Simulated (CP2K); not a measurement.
# C2HClF2 (SMILES FC(F)=CCl) at GFN1-xTB

Aim: the vertical ionisation energy of C2HClF2 at GFN1-xTB, from 2 runs. 

The results are computed with CP2K 2026.2.

3 further runs of the same task are left out: 1 that didn't finish, 2 set aside as unsound or not needed.

### Step 1. The structure to begin with

The species is C2HClF2 (6 atoms), meant as a singlet with charge 0. As SMILES, `FC(F)=CCl`. The coordinates come from a GFN2-xTB relaxation.

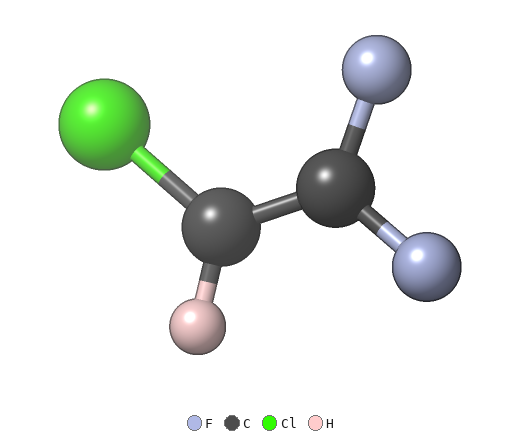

Viewed from a chosen angle; fluorine light blue, carbon dark grey, chlorine green, hydrogen pink.

### Step 2. Energy and forces at GFN1-xTB

molecule.inp reads:

```
&GLOBAL
  PROJECT molecule
  RUN_TYPE ENERGY_FORCE
  PRINT_LEVEL MEDIUM
&END

&FORCE_EVAL
  METHOD Quickstep
  &DFT
    &QS
      METHOD XTB
      EPS_DEFAULT 1.0E-10
      &XTB
        GFN_TYPE TBLITE
        &TBLITE
          METHOD GFN1
        &END
        CHECK_ATOMIC_CHARGES F
      &END
    &END
    &POISSON
      PERIODIC NONE
      POISSON_SOLVER ANALYTIC
    &END
    &SCF
      SCF_GUESS ATOMIC
      EPS_SCF 1.0E-06
      MAX_SCF 150
      ADDED_MOS 8
      &DIAGONALIZATION
        ALGORITHM STANDARD
      &END
      &MIXING
        METHOD DIRECT_P_MIXING
        ALPHA 0.4
      &END
      &SMEAR ON
        METHOD FERMI_DIRAC
        ELECTRONIC_TEMPERATURE [K] 300
      &END
    &END
    &PRINT
      &MOMENTS
        PERIODIC F
        REFERENCE COM
        MAX_MOMENT 1
      &END
      &MO ON
        ENERGIES T
        OCCUPATION_NUMBERS T
        NDIGITS 6
        &EACH
          QS_SCF 0
        &END
        ADD_LAST NUMERIC
      &END
      &HIRSHFELD OFF
      &END
    &END
  &END
  &SUBSYS
    ! vacuum box
    &CELL
      ABC 14 15.1 14.9
      PERIODIC NONE
    &END
    &COORD
      F      0.907030    -0.814110     1.351820
      C      0.266410    -0.562020     0.217690
      F      0.198730    -1.654030    -0.521880
      C     -0.219690     0.630040    -0.087530
      Cl    -1.044680     0.943420    -1.554080
      H     -0.107800     1.456700     0.593980
    &END
    &TOPOLOGY
      &CENTER_COORDINATES
      &END
    &END
  &END
  &PRINT
    &FORCES ON
    &END
  &END
&END
```

The run is started by

```sh
OMP_NUM_THREADS=1 cp2k.psmp molecule.inp > molecule.out
```

What it wrote:

```text
CP2K| version string:                                       CP2K version 2026.2
[...]
 GLOBAL| Method name                                                        CP2K
[...]
 GLOBAL| Run type                                                   ENERGY_FORCE
[...]
                             - Atoms:                                          6
[...]
                             - Spherical basis functions:                     27
[...]
 Number of electrons:                                                         30
[...]
  *** SCF run converged in    12 steps ***
[...]
  Fermi energy:                                                -0.30132630415337
[...]
 TB_DIPOLE| Moment [Debye]         -0.36268799       1.61101921       0.17166778
 TB_DIPOLE| Derivative [a.u.]       0.00000000       0.00000000       0.00000000
[...]
 ENERGY| Total FORCE_EVAL ( QS ) energy [hartree]            -19.265965868871948
 FORCES| Atomic forces [hartree/bohr]
 FORCES|   Atom     x               y               z               |f|
 FORCES|      1 -2.61669785E-03  2.48183984E-03 -3.83638477E-03   5.26540452E-03
 FORCES|      2  1.79761774E-03 -2.10030905E-03  2.47090566E-03   3.70784337E-03
 FORCES|      3 -9.65063154E-04  5.36492504E-03  1.01847741E-03   5.54536417E-03
 FORCES|      4  1.87299725E-03 -6.18045835E-03  3.13390489E-04   6.46563204E-03
 FORCES|      5 -9.56598159E-04 -2.01869619E-04 -2.01443888E-03   2.23915060E-03
 FORCES|      6  8.67744172E-04  6.35872142E-04  2.04805010E-03   2.31340064E-03
 FORCES| Sum    -2.99239800E-17 -5.37764278E-17  1.14058069E-16
 FORCES| Total atomic force                                       1.29601666E-16
[...]
```

Wall time 1.6 s (1 thread of AMD EPYC 7R43 (Zen 3), shared host); peak memory 0.19 GiB.

### Step 3. The doublet cation at the same level

calc.inp reads:

```
&GLOBAL
   PROJECT calc
   RUN_TYPE ENERGY_FORCE
   PRINT_LEVEL MEDIUM
&END GLOBAL

&FORCE_EVAL
   METHOD Quickstep
   &DFT
      CHARGE 1
      MULTIPLICITY 2
      UNRESTRICTED_KOHN_SHAM T
      &QS
         METHOD XTB
         EPS_DEFAULT 1.0E-10
         &XTB
            GFN_TYPE TBLITE
            &TBLITE
               METHOD GFN1
            &END TBLITE
            CHECK_ATOMIC_CHARGES F
         &END XTB
      &END QS
      &POISSON
         PERIODIC NONE
         POISSON_SOLVER ANALYTIC
      &END POISSON
      &SCF
         SCF_GUESS ATOMIC
         EPS_SCF 1.0E-06
         MAX_SCF 150
         ADDED_MOS 2
         &DIAGONALIZATION
            ALGORITHM STANDARD
         &END DIAGONALIZATION
         &MIXING
            METHOD DIRECT_P_MIXING
            ALPHA 0.4
         &END MIXING
      &END SCF
      &PRINT
         &MOMENTS
            PERIODIC F
            REFERENCE COM
            MAX_MOMENT 1
         &END MOMENTS
         &MO ON
            ENERGIES T
            OCCUPATION_NUMBERS T
            NDIGITS 6
            &EACH
               QS_SCF 0
            &END EACH
            ADD_LAST NUMERIC
         &END MO
         &HIRSHFELD OFF
         &END HIRSHFELD
      &END PRINT
   &END DFT
   &SUBSYS
      &CELL
         ABC [angstrom] 14 15.1 14.9
         PERIODIC NONE
      &END CELL
      &COORD
         F      0.907030    -0.814110     1.351820
         C      0.266410    -0.562020     0.217690
         F      0.198730    -1.654030    -0.521880
         C     -0.219690     0.630040    -0.087530
         Cl    -1.044680     0.943420    -1.554080
         H     -0.107800     1.456700     0.593980
      &END COORD
      &TOPOLOGY
         &CENTER_COORDINATES
         &END CENTER_COORDINATES
      &END TOPOLOGY
   &END SUBSYS
   &PRINT
      &FORCES ON
      &END FORCES
   &END PRINT
&END FORCE_EVAL
```

The run is started by

```sh
OMP_NUM_THREADS=1 cp2k.psmp -i calc.inp > calc.out 2>&1
```

What it wrote:

```text
CP2K| version string:                                       CP2K version 2026.2
[...]
 GLOBAL| Method name                                                        CP2K
[...]
 GLOBAL| Run type                                                   ENERGY_FORCE
[...]
                             - Atoms:                                          6
[...]
                             - Spherical basis functions:                     27
[...]
 Number of electrons:                                                         15
[...]
  *** SCF run converged in    16 steps ***
[...]
  Fermi energy:                                                -0.69518907466070
[...]
 TB_DIPOLE| Moment [Debye]         -1.46757176       3.61913677      -0.91146508
 TB_DIPOLE| Derivative [a.u.]       0.00000000       0.00000000       0.00000000
[...]
 ENERGY| Total FORCE_EVAL ( QS ) energy [hartree]            -18.701845455980454
 FORCES| Atomic forces [hartree/bohr]
 FORCES|   Atom     x               y               z               |f|
 FORCES|      1 -1.89752717E-02  1.04900931E-02 -3.19296340E-02   3.85953950E-02
 FORCES|      2  3.50345632E-02 -7.93902418E-02  2.56993509E-02   9.05024185E-02
 FORCES|      3 -4.75012015E-04  3.11714195E-02  1.62987947E-02   3.51785977E-02
 FORCES|      4 -3.01076164E-02  4.05988219E-02 -3.73342742E-02   6.28377350E-02
 FORCES|      5  1.28313509E-02 -6.61255739E-03  2.18431427E-02   2.61819091E-02
 FORCES|      6  1.69198605E-03  3.74246468E-03  5.42261985E-03   6.80247490E-03
 FORCES| Sum     3.64291930E-17  2.28983499E-16  4.59701721E-17
 FORCES| Total atomic force                                       2.36376364E-16
[...]
```

Run time: 1.4 s. Hardware: 1 thread of AMD EPYC 7R43 (Zen 3), shared host; peak memory 0.19 GiB.

### Step 4. Outcome

Level: GFN1-xTB.

```
                                                  quantity         value
                             singlet C2HClF2: total energy  -19.26597 Eh
singlet C2HClF2: dipole moment (from atomic charges alone)        1.66 D
                              singlet C2HClF2: HOMO energy     -12.04 eV
                              singlet C2HClF2: LUMO energy      -7.30 eV
                            singlet C2HClF2: HOMO–LUMO gap       4.74 eV
                 singlet C2HClF2: largest force on an atom    0.332 eV/Å
                              doublet cation: total energy  -18.70185 Eh
        doublet cation: HOMO energy (highest over α and β)     -19.07 eV
         doublet cation: LUMO energy (lowest over α and β)     -18.77 eV
                  doublet cation: largest force on an atom    4.654 eV/Å
        vertical ionisation energy (to the doublet cation)     15.350 eV
```

What this shows: The vertical ionisation energy comes to 15.35 eV (1481 kJ/mol). The largest force (singlet C2HClF2) is 0.33 eV/Å: the shape isn't a stationary point for this species at this level. xTB total energies overstate such differences by several eV unless an empirical shift is taken off; none is applied here. The dipole (singlet C2HClF2) comes from point charges on the atoms alone, without atomic dipoles, so it is partial.
